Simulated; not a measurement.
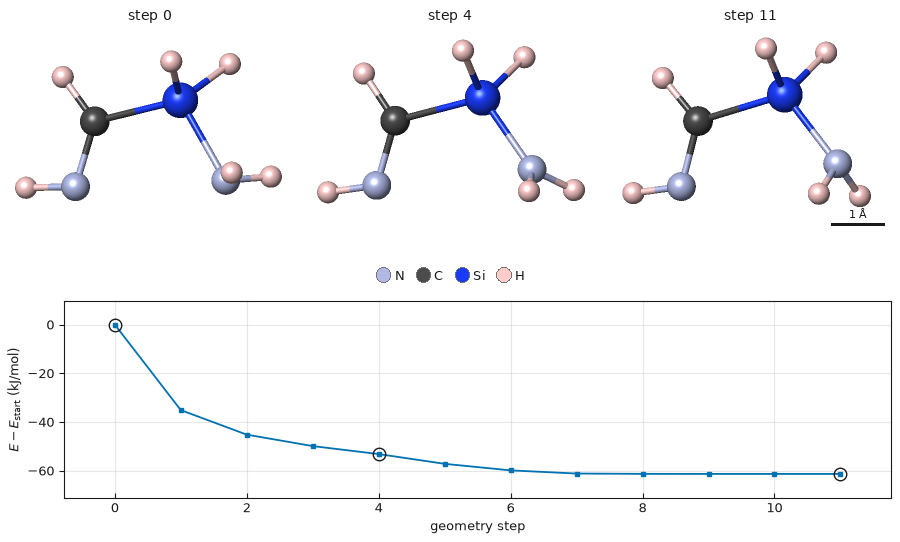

Frames of a relaxation of CH6N2Si, marked on the history of the run. A ball-and-stick model, seen at a tilt.

The run was meant to prepare an end point of a later path (torsion) calculation, from a guessed geometry; whether the relaxed structure still is that end point isn't judged here.

Computed with RKS PBE/def2-SVPD. Set-up: no spin polarisation; force threshold 0.015 eV/Å; at most 40 steps.

What happens along the run?

The energy falls by 61.3 kJ/mol in 11 geometry steps. The largest force component goes from 3.1 to 0.0058 eV/Å. An H atom moves most after the best rigid fit: 0.47 Å. Largest moves by element: H 0.47 Å, N 0.41 Å, Si 0.15 Å, C 0.07 Å. Some distances before and after: H–N 0.948 → 1.022 Å, N–Si 1.814 → 1.746 Å, C–Si 1.861 → 1.916 Å, H–Si 1.456 → 1.504 Å. Bond angles that change, for instance: Si–N–H 101.6° → 117.6°, Si–N–H 104.5° → 117.6°, C–Si–H 112.6° → 106.9°. From step 0 to 4: an H atom moves most (0.36 Å), energy −53.2 kJ/mol. From step 4 to 11: an H atom moves most (0.31 Å), energy −8.16 kJ/mol.

Run time: the PBE/def2-SVPD relaxation behind this (10 atoms in its input) took 48 s of wall time on 2 threads of Arm Neoverse N1, with a peak memory of 0.15 GiB. Command: `dft run input.yaml --threads 2 --pin off --max-ram 3072MiB --backend cpu --events-out ev --progress --plain --runs-dir out`. The host was shared, and the program was a development build.
